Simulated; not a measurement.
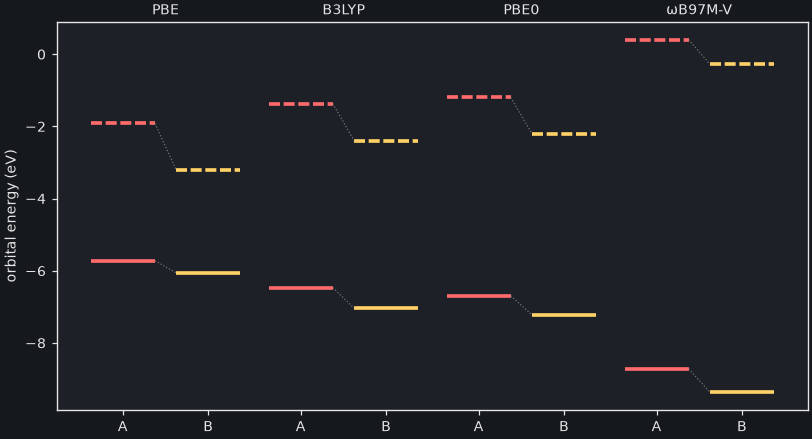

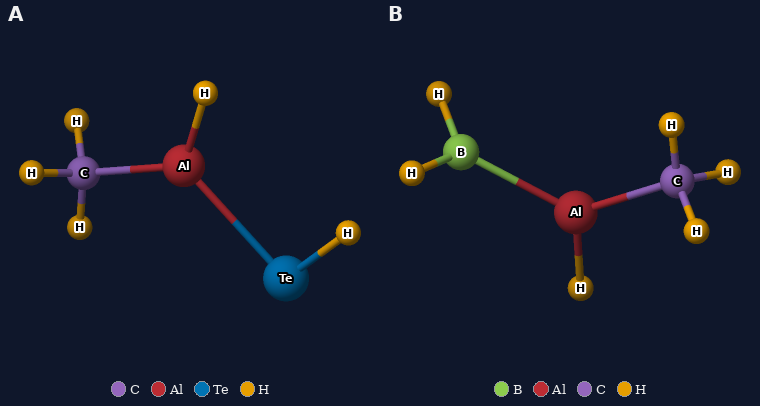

One change: A, CH₅AlTe (SMILES [CH3][AlH][TeH]), becomes B, CH₆AlB (SMILES [BH2][AlH][CH3]). TeH on Al is replaced by BH₂. HOMO (solid) and LUMO (dashed) computed in def2-TZVPP at PBE0-D4/def2-TZVP geometries, both minima by their frequencies, gas phase. Empty levels above zero depend strongly on the basis.

What does the change do to HOMO and LUMO?

PBE: the HOMO falls by 0.34 eV, the LUMO falls by 1.29 eV, and the separation goes from 3.81 to 2.85 eV. B3LYP: the HOMO falls by 0.57 eV, the LUMO falls by 1.03 eV, and the separation goes from 5.10 to 4.64 eV. PBE0: the HOMO falls by 0.53 eV, the LUMO falls by 1.01 eV, and the separation goes from 5.50 to 5.02 eV. ωB97M-V: the HOMO falls by 0.65 eV, the LUMO falls by 0.68 eV, and the separation goes from 9.12 to 9.09 eV.

Do the functionals agree on the effect?

They agree on the direction for both levels; the HOMO shift lies between −0.65 and −0.34 eV and the LUMO shift between −1.29 and −0.68 eV, while the separations themselves differ by up to 6.2 eV between functionals.

Caveats: core potentials past krypton; spin-orbit coupling is left out, and with Te it can shift these values.
